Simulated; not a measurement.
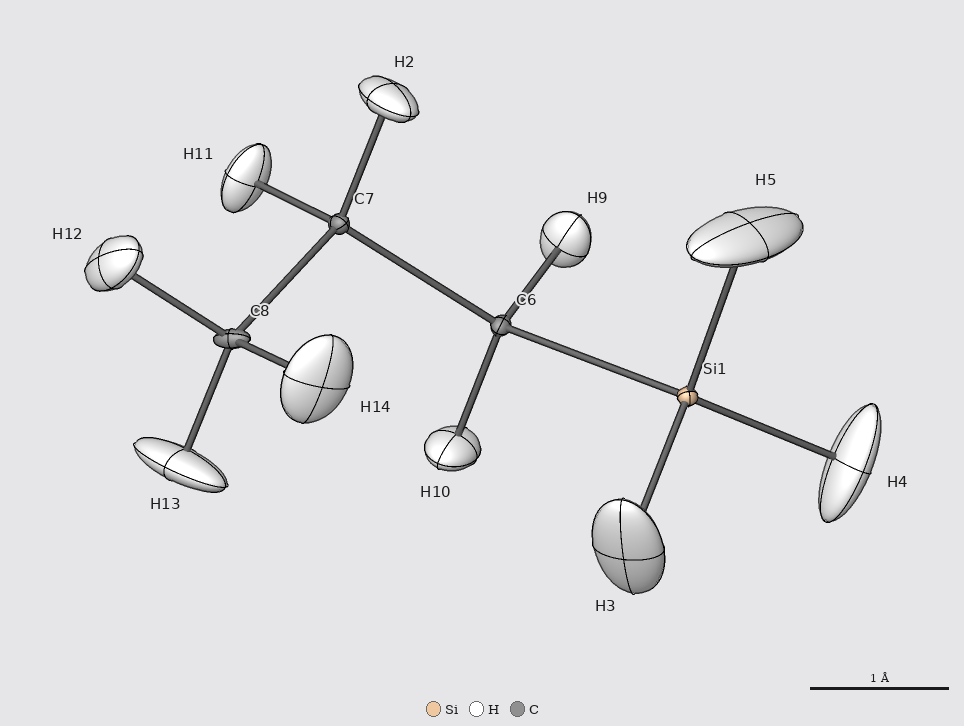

Displacement ellipsoids at the 50 % level, from the internal vibrations of the free molecule (harmonic, no overall translation or rotation; no half-axis is drawn under 0.075 Å). Vibrations computed with RKS PBE0-D4/def2-TZVP. Temperature: 100 K.

Give the displacement parameters, one line for each set of equivalent atoms.

| atom | U_eq (Å²) | rms amplitudes (Å) |
| --- | --- | --- |
| Si1 | 0.00099 | 0.015, 0.022, 0.048 |
| H2 | 0.0192 | 0.081, 0.123, 0.189 |
| H3 | 0.0441 | 0.089, 0.174, 0.307 |
| H4 | 0.0411 | 0.093, 0.158, 0.299 |
| H5 | 0.0531 | 0.087, 0.165, 0.353 |
| C6 | 0.0023 | 0.035, 0.046, 0.060 |
| C7 | 0.0021 | 0.034, 0.039, 0.059 |
| C8 | 0.0037 | 0.029, 0.039, 0.092 |
| H9 | 0.0160 | 0.090, 0.123, 0.157 |
| H10 | 0.0175 | 0.083, 0.127, 0.172 |
| H11 | 0.0179 | 0.084, 0.117, 0.182 |
| H12 | 0.0205 | 0.091, 0.130, 0.191 |
| H13 | 0.0318 | 0.081, 0.137, 0.265 |
| H14 | 0.0302 | 0.086, 0.170, 0.233 |

Run time: the PBE0-D4/def2-TZVP vibrational analysis behind this (14 atoms in its input) needed 2.9 min (wall time) on 4 threads (processor not recorded). The program was a development build.
